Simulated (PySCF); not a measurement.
# BrH, SMILES `Br`: electronic structure

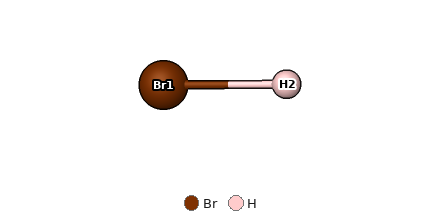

The molecule, with its atoms numbered as below. No frequency check shows the geometry to be a minimum.

Cartesian coordinates (Å):

```
Br1      0.0389    0.0000    0.0000
H2      -1.3627    0.0000    0.0000
```

## 1. Bonding charge

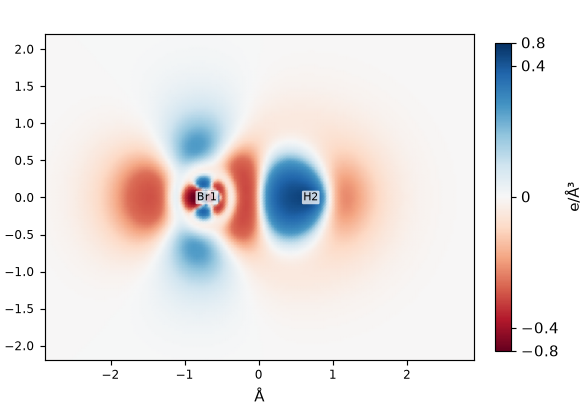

Deformation density (molecule less spherical, spin-averaged free atoms) in a plane that holds the bond; colour scale in e/Å³, logarithmic beyond ±0.1; blue: gain, red: loss.

Level of theory: TPSS/def2-SVP (PySCF), at a geometry from GFN2-xTB.

> Describe the bonding that the map shows.

Br1–H2: +0.28 e/Å³ at the bond critical point (bond length 1.40 Å, Mayer order 1.0). In all, 0.4 electrons gather in the regions of gain relative to the promolecule.

## 2. Bond critical points

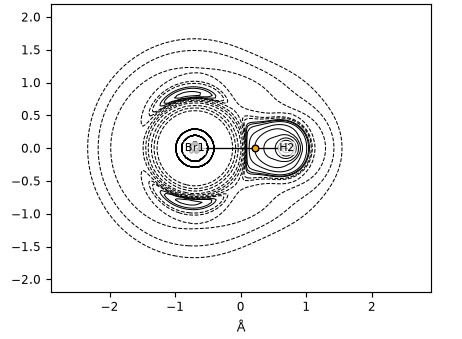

Negative Laplacian of the density (−∇²ρ) in a plane that holds the bond (solid lines positive, dashed lines negative, contours at ±0.02 to ±8 a.u.), with bond paths and bond critical points (dots).

> At which bond critical points in this plane is charge locally concentrated, and at which depleted?

Concentrated (∇²ρ < 0): Br1–H2 (−0.40 a.u.). At none is it depleted.

> Where along Br1–H2 does the critical point lie?

0.91 Å from Br1 and 0.49 Å from H2.

## 3. Electrostatic potential

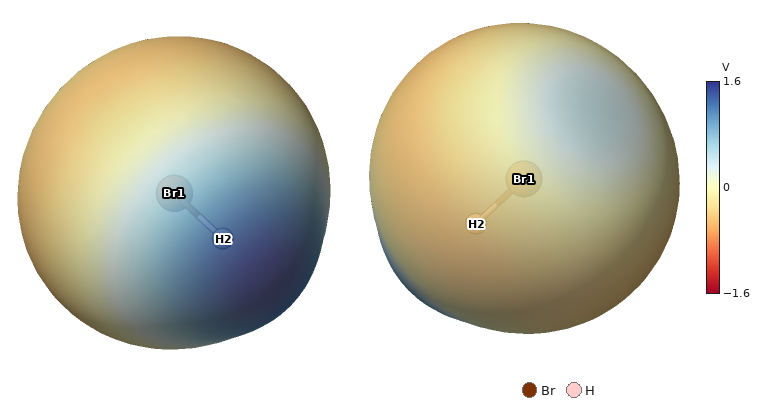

Electrostatic potential on the surface of electron density 0.001 a.u. (back view left, front view right).

> Where are the extremes of the potential on the surface?

Highest: 1.53 V, 1.3 Å from H2. Further maxima include 0.52 V, 2.1 Å from Br1. Lowest: −0.43 V, 2.2 Å from Br1, and at like points elsewhere. The surface is sampled at points, so like sites can differ by a few per cent and only the strongest of them is named.

> Does Br1 carry a σ-hole?

Yes: a local maximum of +0.52 V lies on the extension of the H2–Br1 bond.

> What volume does the surface enclose, and what is the dipole moment?

About 46 Å³; the dipole moment is 1.0 D.

## 4. Excited states

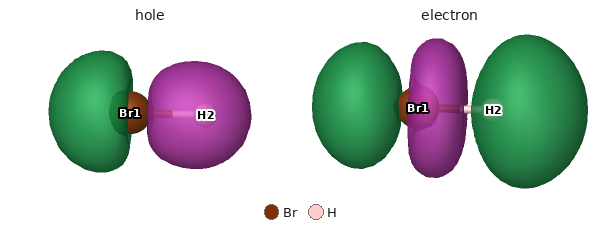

Leading natural transition orbital pair of T₃ (TDA triplet states); the surfaces enclose about 85 % of each orbital's density.

Method: B3LYP/def2-SVP; geometry: GFN2-xTB; program: PySCF. Without diffuse functions Rydberg states are missing, so the states' numbers hold for this basis only.

> Where does the state lie, and where do hole and electron sit?

9.18 eV (135 nm), spin-forbidden from the singlet ground state, partly diffuse acceptor orbital, which a basis without diffuse functions describes poorly; the leading pair carries 100 %; hole on Br1 (72 %) and H2 (28 %), electron on Br1 (54 %) and H2 (46 %) (atom shares of so diffuse an orbital are rough); their centroids lie 0.5 Å apart. In canonical orbitals it is mainly HOMO−2 → LUMO (98 %). The HOMO–LUMO gap is 8.21 eV.

## 5. In an electric field

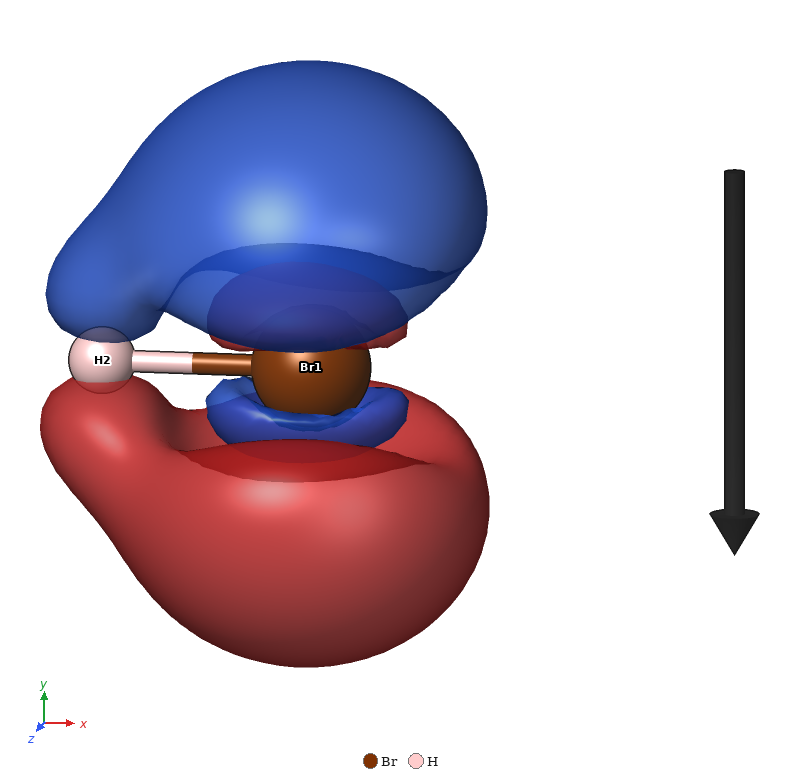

Change of the electron density in a uniform field of 0.41 V/Å along −y (arrow), surfaces at ±0.002 e/Å³ (blue: gain, red: loss).

Level of theory: PBE/def2-SVPD (PySCF), at a geometry from GFN2-xTB.

The field was applied in both directions; the picture shows the one opposite to the script's first.

> What dipole is induced, and what polarisability does it imply?

The induced dipole is 0.50 D (along the field); α along this axis, from the fields in both directions, is 24 bohr³ (3.6 Å³).

Cost: 3 timed runs behind this (inputs of 2 atoms) took 2.1 to 3.2 s of wall time each, on one thread of Intel Xeon 6975P-C (Granite Rapids). The hosts were shared, so the times are rough.
